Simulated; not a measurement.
# CH₄AlFS: geometry optimisation

Aim: relax CH₄AlFS at this level.

Program: an electronic-structure code. Level of theory: RKS PBE-D4/def2-SVP. These are calculated values, not measurements.

1 further run of the same task is left out (set aside as unsound or not needed).

### 1 Where the work starts

SMILES `[F][AlH][CH2]S`, 8 atoms, charge 0, spin multiplicity 1.

Atoms are counted from 1 here; the program's logs count them from 0.

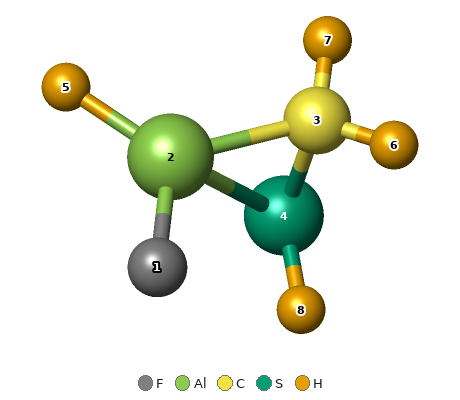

Start geometry, drawn with fluorine grey, aluminium green, carbon yellow, sulfur teal, hydrogen amber; atoms are numbered from 1 in the order of the file.

Geometry (Å):

```mol
CH4AlFS
  3D, bonds by distance, orders not assigned

  8  8  0  0  0  0  0  0  0  0999 V2000
   -1.8798    1.3119   -0.0532 F   0  0
   -0.2500    1.0548   -0.4125 Al  0  0
    0.6854   -0.2869    0.6574 C   0  0
    0.0476   -1.4744   -0.6743 S   0  0
    0.4377    1.9421   -1.5335 H   0  0
    0.3984   -0.6510    1.6605 H   0  0
    1.7873   -0.3222    0.5484 H   0  0
   -1.2266   -1.5744   -0.1929 H   0  0
  1  2  8  0
  2  3  8  0
  2  4  8  0
  2  5  8  0
  3  4  8  0
  3  6  8  0
  3  7  8  0
  4  8  8  0
M  END
```

### 2 Relaxation

Contents of input.yaml:

```yaml
crystal:
  periodic: [false, false, false]
  atoms:
    - { symbol: F, position_ang: [-1.879813, 1.311893, -0.053188] }
    - { symbol: Al, position_ang: [-0.250021, 1.054822, -0.412513] }
    - { symbol: C, position_ang: [0.685371, -0.286911, 0.657427] }
    - { symbol: S, position_ang: [0.047625, -1.474401, -0.674341] }
    - { symbol: H, position_ang: [0.437689, 1.942105, -1.533453] }
    - { symbol: H, position_ang: [0.398402, -0.650965, 1.660542] }
    - { symbol: H, position_ang: [1.787321, -0.32219, 0.548414] }
    - { symbol: H, position_ang: [-1.226564, -1.574352, -0.192888] }
basis:
  gaussian: { orbitals: def2-SVP }
hamiltonian:
  xc: pbe
  dispersion: d4
output:
  forces: true
relax:
  f_tol: 0.003
  max_steps: 120
```

On the command line:

```
$ dft run input.yaml --threads 1 --pin off --max-ram 2560MiB --backend cpu --events-out ev --progress --plain --runs-dir out
```

What it wrote, cut to the lines that bear on the results:

```text
Warning: RAYON_NUM_THREADS=1 ignored (pool sized by the plan → 1); use --threads N
[...]
Functional definition: PBE
[...]
936 factors; their error is unknown
[...]
mean field -21232.24885093 eV, -780.2707535363 hartree, gradient 3.5e-5 eV, S^2 0.000000; 0 other end points of the search recorded, 0 dependent functions left out
[...]
reference -21232.24888913 eV, -780.2707549402 hartree; 24, 24 occupied and 60, 60 virtual orbitals, 936 factors
relax step   1: F+E_penalty+E_count = -21232.41008241 eV  Δ(F+E_penalty+E_count) = +0.000e0 eV  max|allowed force component| = 1.806e-2 eV/Å  Δτ_max = 0.0000 Å  (27 SCF iters, accepted)
[...]
relax step   2: F+E_penalty+E_count = -21232.41011574 eV  Δ(F+E_penalty+E_count) = -3.332e-5 eV  max|allowed force component| = 8.860e-3 eV/Å  Δτ_max = 0.0034 Å  (22 SCF iters, accepted)
[...]
relax step   3: F+E_penalty+E_count = -21232.41013017 eV  Δ(F+E_penalty+E_count) = -1.443e-5 eV  max|allowed force component| = 2.721e-3 eV/Å  Δτ_max = 0.0014 Å  (21 SCF iters, accepted)
936 factors; their error is unknown
[...]
mean field -21232.24885175 eV, -780.2707535666 hartree, gradient 1.8e-5 eV, S^2 0.000000; 1 other end points of the search recorded, 0 dependent functions left out
[...]
reference -21232.24888995 eV, -780.2707549706 hartree; 24, 24 occupied and 60, 60 virtual orbitals, 936 factors
Total energy: -21232.41016837 eV, -780.2766818432 hartree
Atom 0 at    -1.879999     1.308213    -0.054951 Å, force    -0.002721     0.000470     0.001189 eV/Å
Atom 1 at    -0.249239     1.054739    -0.413843 Å, force     0.002575    -0.001923    -0.000041 eV/Å
Atom 2 at     0.686268    -0.287341     0.656891 Å, force     0.001050    -0.000058    -0.001274 eV/Å
Atom 3 at     0.045930    -1.472390    -0.674450 Å, force     0.001109     0.001542     0.001954 eV/Å
Atom 4 at     0.437291     1.945083    -1.532816 Å, force    -0.000285     0.000085    -0.000649 eV/Å
Atom 5 at     0.398492    -0.649774     1.660722 Å, force    -0.001210    -0.000160    -0.001474 eV/Å
Atom 6 at     1.788259    -0.325044     0.549332 Å, force    -0.000246    -0.000525     0.000535 eV/Å
Atom 7 at    -1.226993    -1.573486    -0.190885 Å, force    -0.000272     0.000570    -0.000239 eV/Å
Dipole moment:     0.238908    -0.308092     0.215657 e Å
```

Wall time 8.7 s (1 thread of Arm Neoverse V2, shared host); peak memory 0.14 GiB.

Step by step:

| step | energy from step 1 (eV) | largest force component (eV/Å) |
| --- | --- | --- |
| 1 | 0.0000 | 0.0181 |
| 2 | 0.0000 | 0.0089 |
| 3 | 0.0000 | 0.0027 |

Distances of close pairs at the start and the end, largest changes first:

| bond | before (Å) | after (Å) | change (Å) |
| --- | --- | --- | --- |
| Al2–S4 | 2.560 | 2.558 | -0.002 |
| C3–S4 | 1.895 | 1.894 | -0.001 |
| Al2–C3 | 1.954 | 1.955 | +0.001 |
| S4–H8 | 1.366 | 1.365 | -0.000 |
| C3–H6 | 1.105 | 1.105 | +0.000 |
| F1–Al2 | 1.689 | 1.689 | +0.000 |
| Al2–H5 | 1.586 | 1.586 | -0.000 |
| C3–H7 | 1.108 | 1.108 | -0.000 |

### 3 What came out

| quantity | value |
| --- | --- |
| energy gained | 0.0000 eV |
| root mean square move | 0.003 Å |
| dipole moment | 2.14 D |

Bond lengths: F1–Al2 1.689 Å, Al2–C3 1.955 Å, Al2–S4 2.558 Å, Al2–H5 1.586 Å, C3–S4 1.894 Å, C3–H6 1.105 Å, C3–H7 1.108 Å, S4–H8 1.365 Å. Angles: F1–Al2–C3 116.7°, F1–Al2–S4 106.3°, F1–Al2–H5 118.9°, C3–Al2–S4 47.3°, C3–Al2–H5 124.4°, S4–Al2–H5 115.6°, Al2–C3–S4 83.3°, Al2–C3–H6 126.7°, Al2–C3–H7 116.5°, S4–C3–H6 110.2°, S4–C3–H7 104.3°, H6–C3–H7 109.6°, Al2–S4–C3 49.4°, Al2–S4–H8 86.0°, C3–S4–H8 96.5°. No frequencies were computed here.
